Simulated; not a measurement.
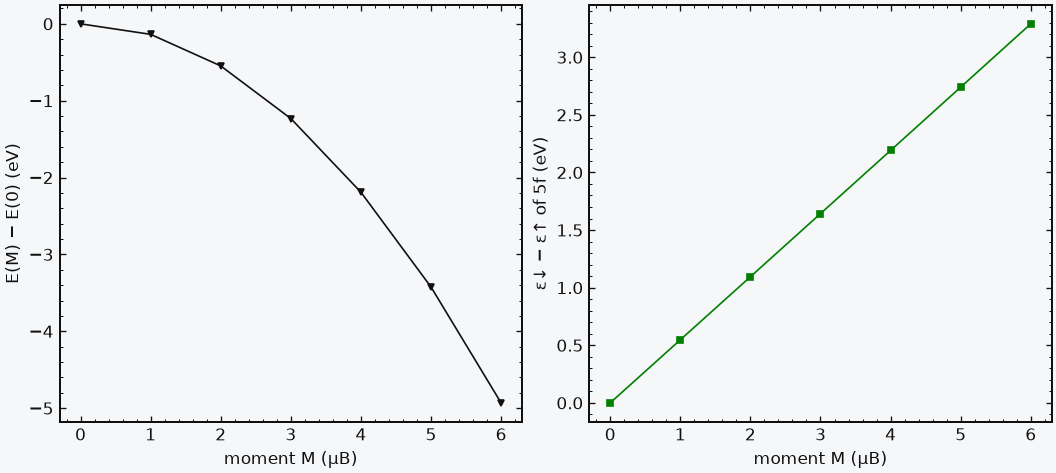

For Cm²⁺ in [Rn] 5f8, the spin moment of the 5f shell is fixed at a series of values. All numbers are computed, not measured: scalar-relativistic Kohn-Sham, PBE, spin-polarised, spherical densities, finite nucleus (the in-house radial solver). The plot shows the energy and the exchange splitting.

> What is the spin-polarisation energy, and which exchange integral follows?

The energy falls with the moment, to −4.93 eV at M = 6 μB, the largest moment run, in line with Hund's first rule (at fractional spins the functional's fractional-spin error adds to the fall). A fit E = −I M²/4 gives an exchange integral I of about 0.55 eV, and the exchange splitting grows nearly in proportion to M, to 3.29 eV (0.55 eV per μB).

Time and hardware: 7 timed runs behind this took 0.43 to 0.45 s of wall time each (median 0.44 s), on one thread (processor not recorded).
